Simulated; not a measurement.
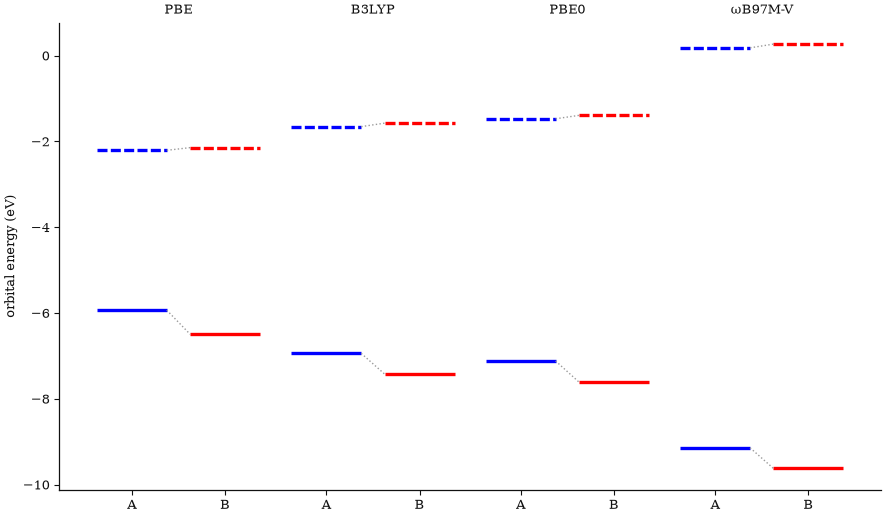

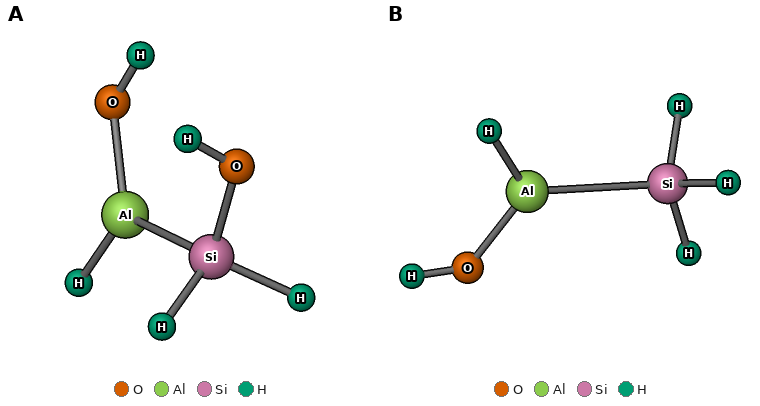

One change: A, AlSiH₅O₂ (SMILES [OH][AlH][SiH2]O), becomes B, AlSiH₅O (SMILES [OH][AlH][SiH3]). OH on Si is replaced by H. HOMO (solid) and LUMO (dashed) computed in def2-TZVPP at PBE0-D4/def2-TZVP geometries, both minima by their frequencies, gas phase. Empty levels above zero depend strongly on the basis.

Question: What does the change do to HOMO and LUMO?

Answer: PBE: the HOMO falls by 0.56 eV, the LUMO rises by 0.06 eV, and the separation goes from 3.73 to 4.35 eV. B3LYP: the HOMO falls by 0.48 eV, the LUMO rises by 0.08 eV, and the separation goes from 5.28 to 5.85 eV. PBE0: the HOMO falls by 0.49 eV, the LUMO rises by 0.08 eV, and the separation goes from 5.65 to 6.22 eV. ωB97M-V: the HOMO falls by 0.48 eV, the LUMO rises by 0.09 eV, and the separation goes from 9.32 to 9.89 eV.

Question: Do the functionals agree on the effect?

Answer: They agree on the direction for both levels; the HOMO shift lies between −0.56 and −0.48 eV and the LUMO shift between 0.06 and 0.09 eV, while the separations themselves differ by up to 5.6 eV between functionals.

Known limits of this run: one conformer of each flexible molecule.
